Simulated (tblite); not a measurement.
**C2H11PSSi2: geometry relaxation**

The run: geometry relaxation of C2H11PSSi2. Method and program: GFN2-xTB geometry optimisation, gas phase (tblite 0.8.0).

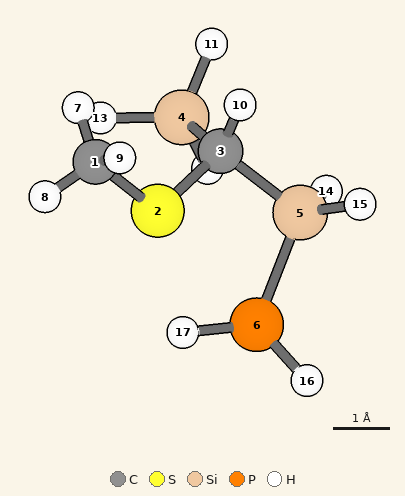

**Figure 1.** The input geometry (ball-and-stick view, seen at a tilt; atoms are numbered from 1 in the order of the input). Bond lengths as drawn: C–H 1.09 to 1.12 Å, C–S 1.80 to 1.81 Å, C–Si 1.88 to 1.89 Å, H–P 1.43 to 1.45 Å, H–Si 1.46 to 1.49 Å and P–Si 2.19 Å.

The input
```
{"job": {"kind": "relax", "xc": "GFN2-xTB", "basis": "xTB"}, "charge": 0, "multiplicity": 1}
C      2.601400    -0.960900     0.326500
S      0.791600    -0.905000     0.350500
C      0.107200     0.460900    -0.594700
Si    -0.084100     2.021500     0.438500
Si    -1.659900    -0.068000    -1.001000
P     -2.276000    -1.467500     0.563200
H      3.070500     0.035200     0.319700
H      2.932100    -1.495000     1.252700
H      2.951800    -1.599900    -0.519800
H      0.658800     0.673300    -1.514500
H      0.066800     3.204100    -0.417900
H     -1.471600     2.036500     0.972400
H      0.855400     2.030600     1.572900
H     -2.542600     1.104700    -0.915300
H     -1.710400    -0.622100    -2.351300
H     -3.109100    -2.536200     0.094000
H     -1.189000    -1.900400     1.414400
```

The first line tells a small driver script what to run in tblite; the rest is the geometry in Å.

Launch command:
```bash
OMP_NUM_THREADS=1 python <driver script> task.json out
```

What the program printed
```
step      E/eV     max force
  0    -518.08021    1.878
  1    -518.27871    1.680
  2    -518.59217    1.687
  3    -518.75161    1.359
  4    -518.90812    0.794
  5    -518.95198    0.506
  6    -518.98313    0.361
  7    -518.99427    0.334
  8    -519.02266    0.524
  9    -519.04137    0.439
 10    -519.06909    0.469
 11    -519.09999    0.492
 12    -519.13801    0.481
 13    -519.17060    0.543
 14    -519.19498    0.370
 15    -519.21150    0.282
 16    -519.22161    0.261
 17    -519.23277    0.244
 18    -519.24546    0.279
 19    -519.25841    0.273
 20    -519.27253    0.384
 21    -519.28785    0.446
 22    -519.30298    0.386
 23    -519.31555    0.248
 24    -519.32408    0.229
 25    -519.33074    0.208
 26    -519.33701    0.184
 27    -519.34203    0.173
 28    -519.34577    0.147
 29    -519.34875    0.172
 30    -519.35136    0.135
 31    -519.35360    0.108
 32    -519.35520    0.087
 33    -519.35639    0.102
 34    -519.35766    0.114
 35    -519.35917    0.095
 36    -519.36081    0.103
 37    -519.36233    0.092
 38    -519.36368    0.097
 39    -519.36493    0.111
 40    -519.36618    0.099
 41    -519.36736    0.102
 42    -519.36854    0.093
 43    -519.36992    0.103
 44    -519.37188    0.118
 45    -519.37470    0.135
 46    -519.37817    0.180
 47    -519.38132    0.159
 48    -519.38422    0.125
 49    -519.38718    0.153
 50    -519.39090    0.167
 51    -519.39598    0.176
 52    -519.40185    0.156
 53    -519.40718    0.211
 54    -519.41412    0.258
 55    -519.41931    0.184
 56    -519.42478    0.191
 57    -519.42839    0.144
 58    -519.43171    0.178
 59    -519.43363    0.151
 60    -519.43600    0.135
 61    -519.43859    0.127
 62    -519.44148    0.138
 63    -519.44392    0.116
 64    -519.44547    0.072
 65    -519.44623    0.049
 66    -519.44656    0.042
 67    -519.44685    0.036
 68    -519.44718    0.040
 69    -519.44748    0.038
 70    -519.44767    0.027
 71    -519.44777    0.026
 72    -519.44785    0.023
 73    -519.44798    0.030
 74    -519.44822    0.047
 75    -519.44847    0.043
 76    -519.44861    0.026
 77    -519.44871    0.024
 78    -519.44880    0.029
 79    -519.44893    0.028
 80    -519.44909    0.032
 81    -519.44926    0.023
 82    -519.44938    0.022
 83    -519.44948    0.026
 84    -519.44961    0.031
 85    -519.44983    0.039
 86    -519.45013    0.046
 87    -519.45043    0.038
 88    -519.45068    0.041
 89    -519.45089    0.036
 90    -519.45109    0.036
 91    -519.45130    0.030
 92    -519.45149    0.031
 93    -519.45164    0.028
 94    -519.45178    0.027
 95    -519.45195    0.024
 96    -519.45215    0.040
 97    -519.45237    0.047
 98    -519.45254    0.034
 99    -519.45262    0.016
100    -519.45265    0.014
101    -519.45268    0.017
102    -519.45273    0.019
103    -519.45281    0.021
104    -519.45291    0.022
105    -519.45297    0.014
106    -519.45299    0.010
```

Trajectory as extended XYZ (Å, eV, eV/Å), 6 of the 107 frames kept, from step=0 to step=106
```
17
Properties=species:S:1:pos:R:3:forces:R:3 step=0 energy=-518.08021
C     2.6014   -0.9609    0.3265    1.1580  -0.3870   0.0140
S     0.7916   -0.9050    0.3505    0.3190  -0.7680   0.4620
C     0.1072    0.4609   -0.5947    0.2470   0.7800  -0.4580
Si   -0.0841    2.0215    0.4385   -0.1100   0.6840   0.8450
Si   -1.6599   -0.0680   -1.0010   -0.3630  -0.7630  -0.6850
P    -2.2760   -1.4675    0.5632   -1.0030   0.1290   1.5820
H     3.0705    0.0352    0.3197   -0.3100  -0.4140  -0.1430
H     2.9321   -1.4950    1.2527   -0.5050   0.5180  -0.6080
H     2.9518   -1.5999   -0.5198   -0.2840   0.7430   0.4160
H     0.6588    0.6733   -1.5145    0.1110  -0.4000   0.1730
H     0.0668    3.2041   -0.4179    0.0880  -0.1090   0.0130
H    -1.4716    2.0365    0.9724    0.4680   0.0730   0.0680
H     0.8554    2.0306    1.5729   -0.0630  -0.0060  -0.2410
H    -2.5426    1.1047   -0.9153   -0.0410  -0.1900  -0.1030
H    -1.7104   -0.6221   -2.3513    0.0310  -0.0050  -0.1880
H    -3.1091   -2.5362    0.0940    1.3150   0.4260   0.1710
H    -1.1890   -1.9004    1.4144   -1.0590  -0.3100  -1.3170
17
Properties=species:S:1:pos:R:3:forces:R:3 step=21 energy=-519.28785
C     2.5783   -0.8043    0.2712    0.0940   0.0770  -0.0510
S     0.7928   -1.0103    0.5741   -0.0300   0.1370  -0.0500
C     0.0164    0.3756   -0.4136    0.3350  -0.2460   0.1630
Si    0.0607    2.0059    0.5950    0.0110  -0.1980  -0.1110
Si   -1.7324   -0.1962   -0.9777    0.2840   0.0210  -0.0430
P    -2.7155   -1.3257    0.6652   -0.0750  -0.0540   0.1870
H     2.8270    0.2519    0.2692   -0.0310   0.0720   0.0250
H     3.1208   -1.3027    1.0765   -0.2450   0.0420  -0.0810
H     2.8585   -1.2555   -0.6791   -0.1060   0.0200   0.0000
H     0.6559    0.4331   -1.2962   -0.0650   0.0920   0.0220
H     0.2319    3.0572   -0.4039    0.0240   0.1160  -0.0300
H    -1.2144    2.1464    1.2860   -0.0030  -0.0090   0.0940
H     1.1810    2.0235    1.5410   -0.0490  -0.0450  -0.0700
H    -2.5470    0.9740   -1.3057    0.0190   0.0440  -0.0330
H    -1.5743   -1.0529   -2.1565    0.0450   0.0340  -0.1040
H    -3.0108   -2.4017   -0.1452   -0.1070  -0.0830   0.0090
H    -1.5357   -1.9065    1.0897   -0.1020  -0.0210   0.0750
17
Properties=species:S:1:pos:R:3:forces:R:3 step=42 energy=-519.36854
C     2.5637   -0.7013    0.2427   -0.0630   0.0090  -0.0110
S     0.8204   -0.9990    0.6489   -0.0190  -0.0490   0.0050
C     0.0492    0.3192   -0.3786    0.0180   0.0300  -0.0180
Si    0.0987    1.9563    0.5978   -0.0020   0.0470   0.0210
Si   -1.6573   -0.2814   -1.0036   -0.0330  -0.0090   0.0860
P    -2.8328   -1.2634    0.6295    0.0080  -0.0130   0.0100
H     2.7588    0.3640    0.3220    0.0790   0.0010   0.0250
H     3.1635   -1.2554    0.9576   -0.0170   0.0040  -0.0090
H     2.7604   -1.0539   -0.7664    0.0290   0.0060  -0.0140
H     0.6870    0.3835   -1.2586    0.0580   0.0330  -0.0390
H     0.2085    3.0633   -0.3550   -0.0290  -0.0330  -0.0350
H    -1.0994    2.0758    1.4159   -0.0440  -0.0400   0.0390
H     1.2868    1.9630    1.4532    0.0170   0.0010   0.0110
H    -2.4346    0.8919   -1.4189    0.0300  -0.0030  -0.0500
H    -1.4002   -1.1435   -2.1630   -0.0190  -0.0390  -0.0170
H    -3.2123   -2.3628   -0.1214   -0.0200   0.0410  -0.0040
H    -1.7677   -1.9440    1.1880    0.0100   0.0140  -0.0010
17
Properties=species:S:1:pos:R:3:forces:R:3 step=64 energy=-519.44547
C     2.6832   -0.6365    0.2142    0.0520   0.0100  -0.0140
S     0.9438   -1.0348    0.5395   -0.0060   0.0110  -0.0300
C     0.1108    0.2945   -0.4224   -0.0030   0.0300   0.0070
Si    0.0098    1.8528    0.6698   -0.0190   0.0100   0.0050
Si   -1.5437   -0.4241   -1.0584    0.0560   0.0370  -0.0270
P    -2.8835   -0.8713    0.6737    0.0120  -0.0410  -0.0200
H     2.9492    0.3125    0.6732   -0.0500  -0.0030  -0.0130
H     3.2734   -1.4357    0.6521   -0.0180  -0.0030   0.0020
H     2.8487   -0.5994   -0.8600   -0.0010  -0.0100   0.0150
H     0.7432    0.4677   -1.2951   -0.0090  -0.0290   0.0470
H    -0.3480    2.9850   -0.1869   -0.0210  -0.0220  -0.0080
H    -0.9661    1.6173    1.7283   -0.0020  -0.0170  -0.0060
H     1.3263    2.1132    1.2589    0.0200  -0.0190  -0.0080
H    -2.1952    0.6067   -1.8783    0.0040  -0.0360   0.0070
H    -1.2204   -1.5904   -1.8941   -0.0180   0.0290   0.0140
H    -3.6667   -1.7804   -0.0204    0.0340   0.0330   0.0350
H    -2.0718   -1.8650    1.1959   -0.0300   0.0200  -0.0040
17
Properties=species:S:1:pos:R:3:forces:R:3 step=85 energy=-519.44983
C     2.6872   -0.6351    0.2079    0.0040  -0.0020   0.0160
S     0.9496   -1.0585    0.5088   -0.0020   0.0000   0.0120
C     0.1220    0.2908   -0.4255    0.0030  -0.0140   0.0040
Si   -0.0028    1.8297    0.6868   -0.0080   0.0360  -0.0140
Si   -1.5242   -0.4244   -1.0721   -0.0060  -0.0390  -0.0010
P    -2.8668   -0.8179    0.6701   -0.0100  -0.0110  -0.0050
H     2.9196    0.3235    0.6636   -0.0050  -0.0020  -0.0090
H     3.2793   -1.4210    0.6663    0.0110   0.0110  -0.0120
H     2.8687   -0.6033   -0.8634    0.0160  -0.0160   0.0070
H     0.7614    0.4759   -1.2883    0.0000   0.0080  -0.0110
H    -0.4306    2.9402   -0.1674   -0.0020  -0.0060   0.0270
H    -0.9406    1.5533    1.7695    0.0090  -0.0100  -0.0060
H     1.3253    2.1257    1.2324    0.0020   0.0000   0.0010
H    -2.1836    0.5795   -1.9122   -0.0010   0.0280  -0.0230
H    -1.2069   -1.6065   -1.8850   -0.0070   0.0110   0.0090
H    -3.6738   -1.7110   -0.0105   -0.0090  -0.0020   0.0100
H    -2.0908   -1.8288    1.2089    0.0040   0.0090  -0.0040
17
Properties=species:S:1:pos:R:3:forces:R:3 step=106 energy=-519.45299
C     2.6939   -0.6314    0.2073    0.0010  -0.0030  -0.0010
S     0.9574   -1.0690    0.4974    0.0010   0.0040  -0.0010
C     0.1245    0.2781   -0.4367    0.0010   0.0040   0.0010
Si   -0.0076    1.7997    0.7008   -0.0020   0.0050  -0.0010
Si   -1.5260   -0.4213   -1.0935    0.0000   0.0020   0.0020
P    -2.8851   -0.7744    0.6453   -0.0050   0.0000  -0.0020
H     2.8887    0.3683    0.5844    0.0020  -0.0010   0.0010
H     3.2918   -1.3586    0.7470    0.0050  -0.0020   0.0010
H     2.9098   -0.6875   -0.8567   -0.0040  -0.0040  -0.0020
H     0.7665    0.4735   -1.2954   -0.0040   0.0010  -0.0030
H    -0.5208    2.9134   -0.0971    0.0000   0.0030  -0.0040
H    -0.8820    1.4586    1.8173    0.0060  -0.0030   0.0070
H     1.3332    2.1369    1.1901   -0.0060  -0.0010   0.0030
H    -2.1485    0.5978   -1.9469   -0.0020  -0.0070  -0.0020
H    -1.2296   -1.6152   -1.8952    0.0040   0.0040   0.0030
H    -3.6786   -1.7047   -0.0005    0.0020   0.0000  -0.0050
H    -2.0946   -1.7521    1.2224    0.0000   0.0000   0.0040
```

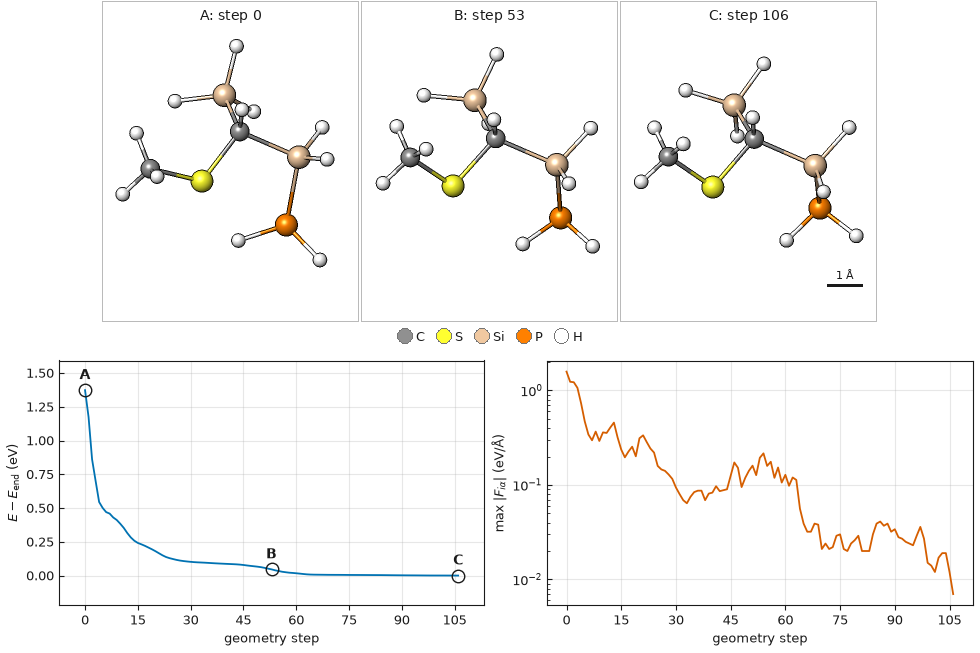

**Figure 2.** Frames of the relaxation (ball-and-stick view, seen at a tilt) above the curves, on which the letters mark them (steps are counted from 0).

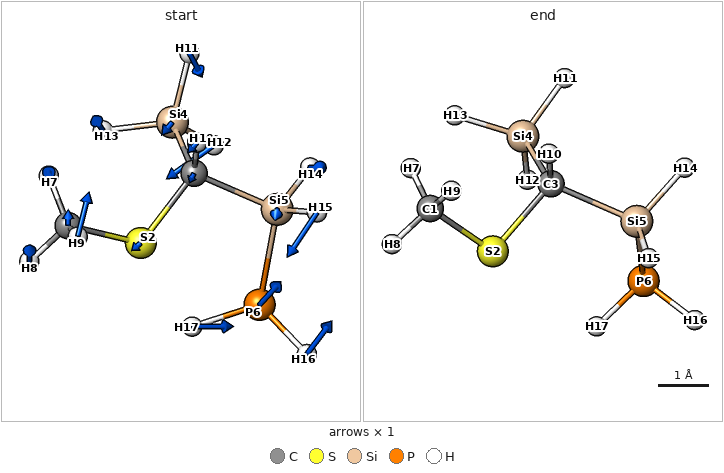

**Figure 3.** Before (left) and after (right) the relaxation, at one scale (ball-and-stick view, seen at a tilt). The blue arrows give the displacements, at true length. H12 moves most after the best rigid fit: 1.21 Å. By element the largest moves are H 1.21 Å, P 0.94 Å, Si 0.38 Å, C 0.35 Å, S 0.27 Å. Among the contacts that change: P6–H17 1.447 → 1.383 Å, P6–H16 1.434 → 1.383 Å, Si5–P6 2.187 → 2.235 Å, S2–C3 1.797 → 1.839 Å. Among the angles that change: H16–P6–H17 114.0° → 92.7°, Si5–P6–H16 114.0° → 95.3°, C1–S2–C3 113.4° → 100.1°. Over 106 geometry steps the energy falls by 1.373 eV. The largest force component goes from 1.6 to 0.007 eV/Å. (Atoms are counted from 1 in the order of the input.)

Key numbers

- outcome: converged
- total energy: −519.4530 eV
- hardware: 1 CPU thread, shared host
- wall time: 0.97 s
- peak memory: 0.18 GiB

Hardware used: one thread of Arm Neoverse V1. The machine was shared with other jobs.
